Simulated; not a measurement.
# How TlS4Br (model structure) absorbs and reflects light

What colour and refractive index does TlS4Br (model structure) have at this level of theory? The cell was made here by substitution or stacking, whether or not such a phase is known. It was built so: All Cl replaced by Br and O replaced by S in the F-43m structure of TlClO4. The cell given below was relaxed beforehand with the program.

Calculated with an electronic-structure code; DFT, PBE, plane-wave PAW, default files, scalar-relativistic, independent-particle optical response without local fields.

### 1. Starting point

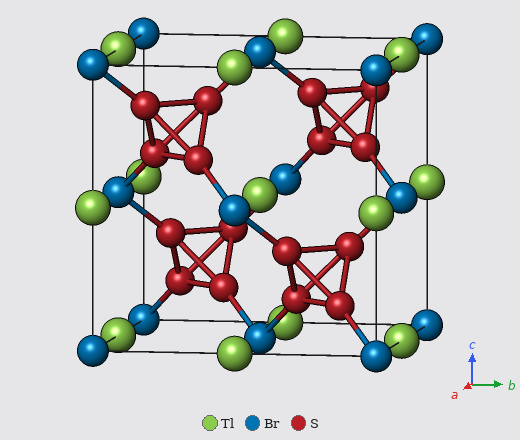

Start, viewed slightly off an axis; thallium green, bromine blue, sulfur red. This picture shows the conventional cell, with its axes. Bonds to atoms that aren't drawn are left out. Some periodic images of atoms are drawn too.

Structure file:

```cif
data_structure
_symmetry_space_group_name_H-M 'F-43m'
_symmetry_Int_Tables_number 216
_cell_length_a 9.5922
_cell_length_b 9.5922
_cell_length_c 9.5922
_cell_angle_alpha 90.000
_cell_angle_beta 90.000
_cell_angle_gamma 90.000
_cell_volume 882.59
loop_
_atom_site_label
_atom_site_type_symbol
_atom_site_symmetry_multiplicity
_atom_site_Wyckoff_symbol
_atom_site_fract_x
_atom_site_fract_y
_atom_site_fract_z
_atom_site_occupancy
Tl1 Tl 4 b 0.50000 0.00000 0.00000 1
Br1 Br 4 a 0.00000 0.00000 0.00000 1
S1 S 16 e 0.34344 0.34344 0.15656 1
```

### 2. Ground state and bands

The self-consistent density comes first; it also tells whether there is a gap, which decides the occupations and the need for a Drude term.

This step: DFT, PBE, plane-wave PAW, default files, scalar-relativistic, ground state.

The input, input.yaml:

```yaml
crystal:
  lattice:
    - [0.0, 4.7961115415, 4.7961115415]
    - [4.7961115415, 0.0, 4.7961115415]
    - [4.7961115415, 4.7961115415, 0.0]
  atoms:
    - { symbol: Tl, position: [0.5, 0.5, 0.5] }
    - { symbol: Br, position: [0.0, 0.0, 0.0] }
    - { symbol: S, position: [0.4696934874, 0.8434355042, 0.8434355042] }
    - { symbol: S, position: [0.8434355042, 0.8434355042, 0.8434355042] }
    - { symbol: S, position: [0.8434355042, 0.8434355042, 0.4696934874] }
    - { symbol: S, position: [0.8434355042, 0.4696934874, 0.8434355042] }
kpoints:
  mp_grid: { grid: [4, 4, 4] }
  band_path:
    path:
      - [[0.0, 0.0, 0.0], [0.5, 0.0, 0.5], [0.5, 0.25, 0.75], [0.375, 0.375, 0.75], [0.0, 0.0, 0.0], [0.5, 0.5, 0.5], [0.625, 0.25, 0.625], [0.5, 0.25, 0.75], [0.5, 0.5, 0.5], [0.375, 0.375, 0.75]]
      - [[0.625, 0.25, 0.625], [0.5, 0.0, 0.5]]
    npoints: 7
scf:
  occupations: { method: fermi_dirac, width: 0.05 }
  n_extra_bands: 10
hamiltonian:
  xc: pbe
  pseudopotentials: { kind: paw }
output:
  forces: true
  stress: true
  populations: true
  write_bands: true
  write_density: true
  write_potential: true
  elf: true
  volumetric_format: npy
```

Command:

```bash
dft run input.yaml --threads 2 --pin off --max-ram 5120MiB --backend cpu --events-out ev --progress --plain --runs-dir out
```

Numbers of over 12 decimals in the logs are rounded to 6 here.

Log:

```text
scf.n_extra_bands = 10 over 22 filled bands (N_el = 44.0): the run solves 32 bands
Engine: dft, aarch64-unknown-linux-gnu
Pseudopotentials: kind: paw
Pseudopotential: Tl, paw, valence charge 13, recommended cutoff 420 eV (normal), Tl.paw
Pseudopotential: Br, paw, valence charge 7, recommended cutoff 420 eV (normal), Br.paw
Pseudopotential: S, paw, valence charge 6, recommended cutoff 420 eV (normal), S.paw
Functional definition: PBE
  parameter kappa = 0.804
  parameter beta = 0.066725
  exchange = pbe_x(kappa = kappa, mu = beta*pi^2/3)
  correlation = pbe_c(beta = beta)
Crystal: 6 atoms, lattice volume = 220.647 Å³
Basis set: ecut = 420 eV, 4285 PW (Γ), exchange–correlation on 96×96×96 points (8 copies of the dense FFT grid, shifted against one another)
Bands: 32, of which v1, the nominal top of the filled ones, is band 22 counted from 1 (21 counted from 0)
Symmetry: 24 space group operations
Space group: F-43m (ITA 216), of the structure as read, at distance tolerance 6.0e-5 Å
k-points: 8 of 64 (time reversal used)
Non-local potential: Tl, projectors of the file, l = 0: 2, l = 1: 2, l = 2: 2, l = 3: 1
Non-local potential: Br, projectors of the file, l = 0: 2, l = 1: 2, l = 2: 2
Non-local potential: S, projectors of the file, l = 0: 2, l = 1: 2, l = 2: 2
PAW form: soft (Blöchl's): semilocal exchange-correlation on the pseudo side does not see the compensation charge
PAW one-centre angular grid: Tl, 590 points (default); XC on 64 Gauss nodes
PAW one-centre angular grid: Br, 110 points (default); XC on 64 Gauss nodes
PAW one-centre angular grid: S, 110 points (default); XC on 64 Gauss nodes
Initial density: superposition of atomic densities (neutral atoms: chi_scale 0, normalization atom), corrected by the library's trained network
Initial wavefunctions: pseudopotential atomic-orbital guess
Functional: x = pbe(κ = 0.804, μ = 0.219515), c = pbe(β = 0.066725)
SCF iter   1: F=—  HF=-17831.291399 eV  |F-HF|=—  |Δ(HF+E_count)|=         —  Δρ=2.38e-3  dr2=1.97e-2  ethr=1.77e-3  ⟨swp⟩=8.2  Hψ=1322  notcnv=0  defer=3
preconditioner: auto → LDOS  [metal: Δε(μ)=0.066 eV  Ē_g=10.570 eV  σ=0.050 eV  W_gap=0.30  n_scr=26 (ndim 8)  ℏωp=16.6 eV  f_vac=0.197  D(μ)=12.44/eV (n_scr^D=112)  β→1.0]
SCF iter   2: F=—  HF=-17831.296286 eV  |F-HF|=—  |Δ(HF+E_count)|=   4.89e-3  Δρ=8.89e-4  dr2=2.93e-3  ethr=4.48e-5  ⟨swp⟩=2.0  Hψ=539  notcnv=0  defer=20
SCF iter   3: F=—  HF=-17831.296666 eV  |F-HF|=—  |Δ(HF+E_count)|=   3.79e-4  Δρ=6.92e-4  dr2=2.08e-3  ethr=6.65e-6  ⟨swp⟩=2.6  Hψ=444  notcnv=0  defer=20
SCF iter   4: F=—  HF=-17831.296200 eV  |F-HF|=—  |Δ(HF+E_count)|=   4.65e-4  Δρ=1.49e-4  dr2=9.01e-5  ethr=4.74e-6  ⟨swp⟩=2.0  Hψ=333  notcnv=0  defer=20
SCF iter   5: F=—  HF=-17831.296102 eV  |F-HF|=—  |Δ(HF+E_count)|=   9.83e-5  Δρ=4.03e-5  dr2=5.38e-6  ethr=2.05e-7  ⟨swp⟩=2.0  Hψ=339  notcnv=0  defer=20
SCF iter   6: F=—  HF=-17831.296105 eV  |F-HF|=—  |Δ(HF+E_count)|=   3.07e-6  Δρ=1.46e-5  dr2=7.14e-7  ethr=1.22e-8  ⟨swp⟩=2.0  Hψ=395  notcnv=0  defer=20
SCF iter   7: F=—  HF=-17831.296106 eV  |F-HF|=—  |Δ(HF+E_count)|=   3.42e-7  Δρ=5.96e-6  dr2=1.17e-7  ethr=2.27e-10  ⟨swp⟩=15.4  Hψ=2142  notcnv=0
SCF iter   8: F=-17831.296106 eV  HF=-17831.296106 eV  |F-HF|=5.35e-9  |Δ(HF+E_count)|=   1.59e-8  Δρ=1.99e-6  dr2=1.49e-8  ethr=2.27e-10  ⟨swp⟩=8.1  Hψ=1519  notcnv=0
SCF 1 converged in 8 iterations: F = -17831.296106 eV  dr2 = 1.49e-8
  greatest PAW one-centre occupation: 0.967 electrons in one spin orbital (limit 2), on the Tl atom at site 0 (counted from 0), in its partial waves of l = 2
NSCF: frozen V_eff on 72 k-points
WARN: The input density's exchange-correlation potential varies sharply where the density is thin. Do not read a vacuum level from v_tot or v_xc, or from such a field of the output density. On a cell that repeats whose density bears no net charge and no dipole along the vacuum's axis use v_es (v_loc + v_h of the components); under efield.dipole_correction with no amplitude use v_es + v_field, which holds any external [...]
SCF converged after 8 iterations
Free energy (F): -17831.296106 eV
Harris-Foulkes:  -17831.296106 eV  (|F-HF|=5.35e-9)
Internal energy: -17831.200786 eV  (E = F + TS)
E sigma→0 (E₀):  -17831.248446 eV
Entropy (-TS):   -0.095320 eV (-15.887 meV/atom)
Fermi energy:    2.687521 eV
--- Per-component energies (eV) ---
  E_band       = -214.921468
  E_kinetic    = 877.841126
  E_local      = -2563.671020  (includes V_loc(G=0)·N_el)
  E_nonlocal   = 505.711243
  E_hartree    = 925.058954
  E_xc         = -875.561517
  E_vxc        = -584.139239  (∫ρ·V_xc dr)
  E_paw        = -14809.523972  (= ΣΔE_a)
  E_vpaw       = -300.781702  (= ΣTr[D̂ρ^β])
  E_aug_tail   = 0.000041  (compensation charges beyond the density's cutoff)
  E_ewald      = -1891.055641
  E_smearing   = -0.095320  (= −TS)
  E_closure    = 0.000000  (closes the sum)
  Σ components = -17831.296106   (vs F -17831.296106, Δ=0.00e0)
--- Forces (eV/Å), atoms counted from 1 ---
  atom   1  Tl    -0.00000000     0.00000000     0.00000000
  atom   2  Br     0.00000000    -0.00000000     0.00000000
  atom   3  S     -0.00263355     0.00263355     0.00263355
  atom   4  S     -0.00263355    -0.00263355    -0.00263355
  atom   5  S      0.00263355     0.00263355    -0.00263355
  atom   6  S      0.00263355    -0.00263355     0.00263355
  max |Σ_I F_I| component: 6.75e-16 eV/Å
--- Stress (GPa, compression-positive) ---
        0.007234      -0.000000      -0.000000
       -0.000000       0.007234      -0.000000
        0.000000      -0.000000       0.007234
  P = ⅓ Tr σ = 0.0072 GPa (0.072 kbar)
--- Band table (eV; the first three rows and the last of 8) ---
  k-point 0: bands = [... 18 lower, 0.6982, 0.6982, 2.8548, 2.8548, 2.8548, 3.5745, 3.5745, 3.5745, ... 6 higher]
  k-point 1: bands = [... 18 lower, 0.4419, 0.6004, 2.6282, 2.6282, 2.8590, 3.7109, 3.8485, 3.8485, ... 6 higher]
  k-point 2: bands = [... 18 lower, 0.0943, 0.2726, 2.5603, 2.5603, 2.8632, 3.8982, 3.9663, 3.9663, ... 6 higher]
  k-point 7: bands = [... 18 lower, 0.2245, 0.8461, 2.2638, 2.4666, 2.8400, 3.2478, 4.2919, 4.7749, ... 6 higher]
--- Löwdin populations: 6 sites ---
  site symbol       q [e]
     0     Tl     12.5291
     1     Br      6.8095
     2      S      6.0903
     3      S      6.0903
     4      S      6.0903
     5      S      6.0903
  spilling = 0.006827 (of n_electrons = 44.000000)
```

It took 13 s on 2 threads of Arm Neoverse V1, shared host; peak memory 0.59 GiB.

This step gave:

- free energy: -17831.2961 eV
- Fermi energy: 2.688 eV
- electrons: 44
- symmetry operations: 24
- pressure: 0.007234 GPa
- volume: 220.6 Å³
- gap on the path: 0 eV

There are states at the Fermi level within the smearing, so the occupations stay smeared and the carriers get a Drude term. The cell is left with a pressure of 0.0 GPa after its relaxation.

Electronic bands along the path, in eV, zero at the Fermi level; # counts the bands kept:

```csv
point,#15,#16,#17,#18,#19,#20,#21,#22
Γ,-1.99,-1.99,0.17,0.17,0.17,0.89,0.89,0.89
X,-2.81,-1.38,-0.44,0.01,0.01,0.67,1.59,1.59
W,-2.46,-1.84,-0.42,-0.22,0.15,0.56,1.60,2.09
K,-2.65,-1.74,-0.41,-0.12,0.03,0.66,1.63,1.90
Γ,-1.99,-1.99,0.17,0.17,0.17,0.89,0.89,0.89
L,-2.59,-2.42,-0.13,-0.13,0.18,1.21,1.28,1.28
U,-2.65,-1.74,-0.41,-0.12,0.03,0.66,1.63,1.90
W,-2.46,-1.84,-0.42,-0.22,0.15,0.56,1.60,2.09
L,-2.59,-2.42,-0.13,-0.13,0.18,1.21,1.28,1.28
K,-2.65,-1.74,-0.41,-0.12,0.03,0.66,1.63,1.90
jump to U,-2.65,-1.74,-0.41,-0.12,0.03,0.66,1.63,1.90
X,-2.81,-1.38,-0.44,0.01,0.01,0.67,1.59,1.59
```

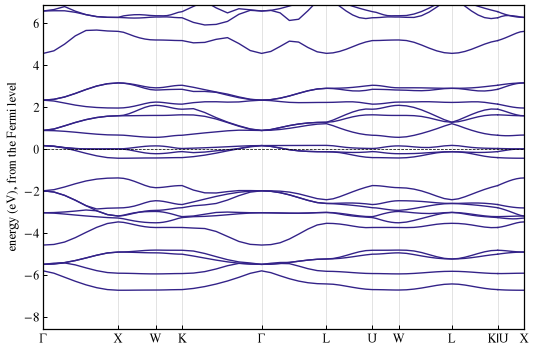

Electronic bands along the path.

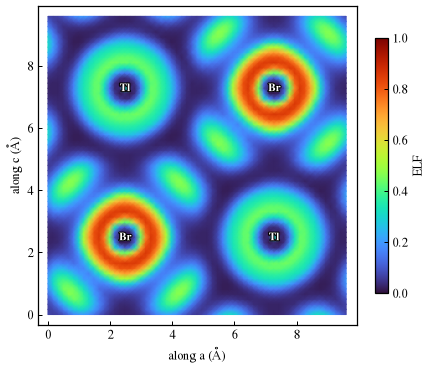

ELF in the ac plane of the conventional cell at fractional y = 0.000, with atoms of Tl and Br within 0.2 Å of it. It is the smooth field of the valence electrons, not physical close to the nuclei. The map starts off the cell's origin, so that atoms lie inside it.

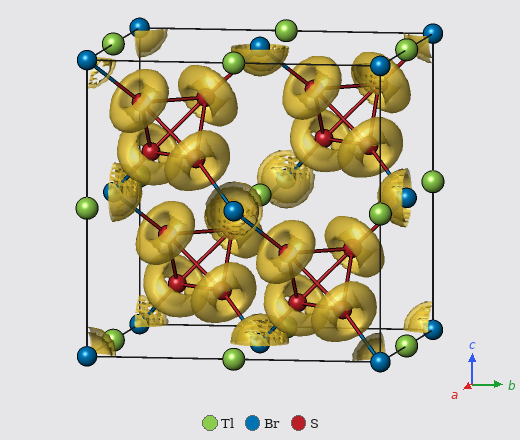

Surface of ELF = 0.83. Bonds to atoms that aren't drawn are left out.

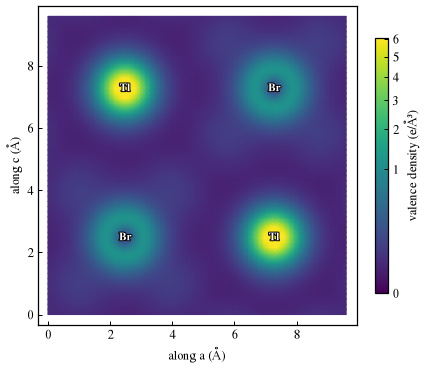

Valence density in the ac plane of the conventional cell at fractional y = 0.000, with atoms of Tl and Br within 0.2 Å of it. It is the smooth field of the valence electrons, not physical close to the nuclei. The map starts off the cell's origin, so that atoms lie inside it. The colour scale is stretched toward low values.

### 3. Spectrum

The spectrum is a sum over vertical transitions between filled and empty bands at the fixed density, so many empty bands are needed.

This step: DFT, PBE, plane-wave PAW, default files, scalar-relativistic, independent-particle optical response without local fields.

input.yaml, the sections that differ from step 2:

```yaml
kpoints:
  mp_grid: { grid: [6, 6, 6] }
scf:
  occupations: { method: fermi_dirac, width: 0.1 }
output:
  optics:
    e_range: [0, 25]
    de: 0.05
    sigma: 0.1
    drude_damping: 0.2
    nscf_kmesh: { grid: [6, 6, 6] }
    bands: auto
# crystal, hamiltonian: as in step 2
```

Log:

```text
[...]
Crystal: 6 atoms, lattice volume = 220.647 Å³
Basis set: ecut = 420 eV, 4285 PW (Γ)
Bands: 28, of which v1, the nominal top of the filled ones, is band 22 counted from 1 (21 counted from 0)
Symmetry: 24 space group operations
[...]
k-points: 16 of 216 (time reversal used)
[...]
SCF iter   1: F=—  HF=-17831.414801 eV  |F-HF|=—  |Δ(HF+E_count)|=         —  Δρ=2.65e-3  dr2=2.57e-2  ethr=1.77e-3  ⟨swp⟩=7.5  Hψ=2150  notcnv=0
[...]
SCF iter  10: F=-17831.416777 eV  HF=-17831.416777 eV  |F-HF|=1.09e-11  |Δ(HF+E_count)|=  2.29e-10  Δρ=4.32e-8  dr2=3.80e-12  ethr=1.00e-12  ⟨swp⟩=2.3  Hψ=1468  notcnv=0
SCF 1 converged in 10 iterations: F = -17831.416777 eV  dr2 = 3.80e-12
[...]
NSCF: frozen V_eff on 16 k-points
output.optics: what the bands over the 138 summed would add to eps1, eps2 and the energy-loss function is held between a lower and an upper bound (5 Lanczos steps). eps1, eps2 and their loss function (loss_summed_bands) are given on every row as the summed bands alone make them. Along an axis, on a row where the two bounds hold the loss function to about 1 % of the greater of itself and 0.5 % of |1/eps|, its cell (loss_completed) is given, with the completed eps1 and eps2 that it is formed of (a cell that is left empty reads nan in the table and null in the record). The two bounds hold it so along every axis on all 500 rows up to 25.000 eV. [rest of the remark cut]
SCF converged after 10 iterations
Free energy (F): -17831.416777 eV
[...]
Internal energy: -17831.131181 eV  (E = F + TS)
E sigma→0 (E₀):  -17831.273979 eV
Entropy (-TS):   -0.285596 eV (-47.599 meV/atom)
Fermi energy:    2.721201 eV
[...]
--- Band table (eV; the first three rows and the last of 16) ---
  k-point 0: bands = [... 18 lower, 0.7061, 0.7061, 2.8716, 2.8716, 2.8716, 3.5833, 3.5833, 3.5833, ... 2 higher]
  k-point 1: bands = [... 18 lower, 0.5871, 0.6774, 2.7231, 2.7231, 2.8738, 3.6464, 3.7543, 3.7543, ... 2 higher]
  k-point 2: bands = [... 18 lower, 0.2946, 0.4855, 2.5987, 2.5987, 2.8780, 3.8016, 3.9255, 3.9255, ... 2 higher]
  k-point 15: bands = [... 18 lower, 0.1100, 0.9952, 2.2761, 2.5355, 2.8218, 3.2787, 4.2905, 4.6515, ... 2 higher]
```

Elapsed: 2.1 min, on 2 threads; peak memory 1.5 GiB; 4.2 min of CPU time.

Read-outs, printed or worked out from the files:

* main peak of the optical conductivity above 1 eV, first axis: 3.499 eV
* centre of weight of the strongest loss peak in the window: 16.83 eV
* Drude plasma energy, first axis: 1.114 eV
* bands summed: 138
* spectra valid up to: 32.36 eV
* program's estimate of the k-sum error in Im epsilon: 0.15 %
* electrons in the f-sum: 39.68

(Part 1 of 2 ends here.)

[Logs are printed without paths, hosts, clocks, repeated set-up lines and the standing remarks that a program may print on its own settings, such as how far it seeks lower states.]

[Hosts, paths, dates, database ids (printed as entryN), source tags and the programs' standing remarks are cut or masked in the printed files.]
